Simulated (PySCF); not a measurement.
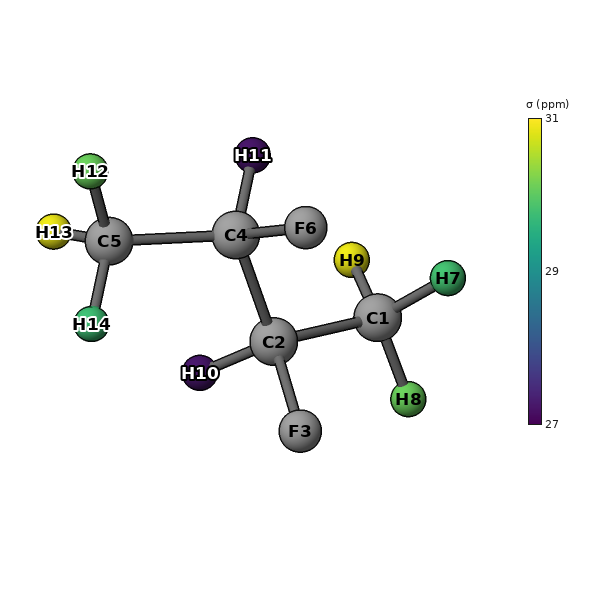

Atoms are coloured by their isotropic NMR shieldings (H only, the others grey). Geometry: an image of a reaction path computed with GFN2-xTB, not a minimum. Properties computed with GIAO PBE0/pcSseg-1 NMR shielding, non-relativistic, gas phase (PySCF 2.14.0).

Give the isotropic NMR shieldings of the H atoms atom by atom.

```json
{"atom": "H7", "σ (ppm)": "29.80"}
{"atom": "H8", "σ (ppm)": "30.08"}
{"atom": "H9", "σ (ppm)": "30.87"}
{"atom": "H10", "σ (ppm)": "27.26"}
{"atom": "H11", "σ (ppm)": "27.24"}
{"atom": "H12", "σ (ppm)": "30.08"}
{"atom": "H13", "σ (ppm)": "30.87"}
{"atom": "H14", "σ (ppm)": "29.76"}
```

Time and hardware: the PBE0/pcSseg-1 NMR shielding run behind this (14 atoms in its input) took 35 s on one thread (processor not recorded).
